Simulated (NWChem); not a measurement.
**Energy and gradient calculation of GeBH4F**

The run: energy and gradient calculation of GeBH4F. Method and program: PBE0/def2-SVP, RKS (NWChem 7.3.0).

The geometry comes from this level: PBE0-D4/def2-TZVP.

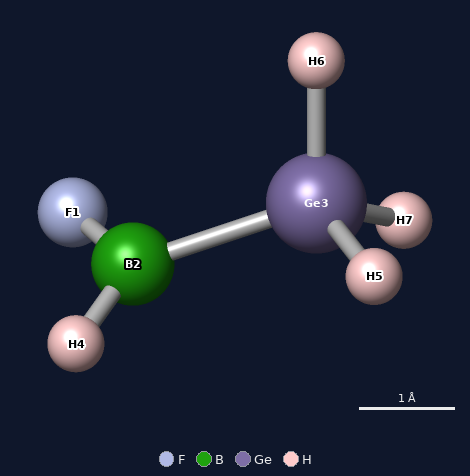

Figure 1. The structure (ball-and-stick view, seen at a tilt; atoms are numbered from 1 in the order of the input). Sticks mark near contacts.

### Input
```python
from ase.io import read
from ase.calculators.nwchem import NWChem

atoms = read('geom.xyz')

calc = NWChem(
    label='geom',
    theory='dft',
    memory='2200 mb',
    basis='def2-SVP',
    basispar='spherical bse',
    dft={'xc': 'pbe0', 'mult': '1', 'grid': 'xfine', 'convergence': 'energy 1e-08', 'iterations': '100', 'mulliken': None, 'print': 'low'},
)
atoms.calc = calc

forces = atoms.get_forces()
print(f"energy = {atoms.get_potential_energy():.6f} eV")
print("forces (eV/A):")
for s, f in zip(atoms.symbols, forces):
    print(f"{s:2s} {f[0]:10.5f} {f[1]:10.5f} {f[2]:10.5f}")
```

### File geom.xyz
```
7
BFGeH4
F     -1.549700    -1.445000     0.521700
B     -0.299200    -1.192600     0.184900
Ge     0.266500     0.782900    -0.150800
H      0.433700    -2.140500     0.098300
H      1.736600     0.890400    -0.586300
H      0.083100     1.616800     1.130500
H     -0.609900     1.420000    -1.244100
```

### File geom.nwi
```
title "geom"

permanent_dir geom

scratch_dir geom

start geom

geometry units angstrom nocenter noautosym noautoz
  F  -1.5497000000000001e+00 -1.4450000000000001e+00 5.2170000000000005e-01
  B  -2.9920000000000002e-01 -1.1926000000000001e+00 1.8490000000000001e-01
  Ge 2.6650000000000001e-01 7.8290000000000004e-01 -1.5079999999999999e-01
  H  4.3369999999999997e-01 -2.1404999999999998e+00 9.8299999999999998e-02
  H  1.7365999999999999e+00 8.9039999999999997e-01 -5.8630000000000004e-01
  H  8.3099999999999993e-02 1.6168000000000000e+00 1.1305000000000001e+00
  H  -6.0990000000000000e-01 1.4199999999999999e+00 -1.2441000000000000e+00
end

memory 2200 mb

basis spherical bse noprint
   * library def2-SVP
end

dft
  xc pbe0
  mult 1
  grid xfine
  convergence energy 1e-08
  iterations 100
  mulliken
  print low
end

task dft gradient
```

Hardware: 1 thread of Intel Xeon @ 2.90GHz (Ice Lake), 16 GiB of memory available, shared host.

Launch command:
```bash
export ASE_NWCHEM_COMMAND="nwchem PREFIX.nwi > PREFIX.nwo"
python run.py
```

### Log
```
energy = -59956.614141 eV
forces (eV/A):
F    -0.03929    0.00735    0.00802
B    -0.16671    0.20749    0.02155
Ge   -0.00134   -0.07801    0.00792
H     0.19746   -0.21325   -0.02710
H     0.04448    0.01316   -0.01430
H    -0.00658    0.03389    0.03682
H    -0.02808    0.02936   -0.03286
```

### Key numbers

| quantity | value |
| --- | --- |
| outcome | converged |
| total energy | −2203.364948 hartree |
| largest force | 0.292 eV/Å |
| wall time | 27 s |
| peak memory | 0.14 GiB |
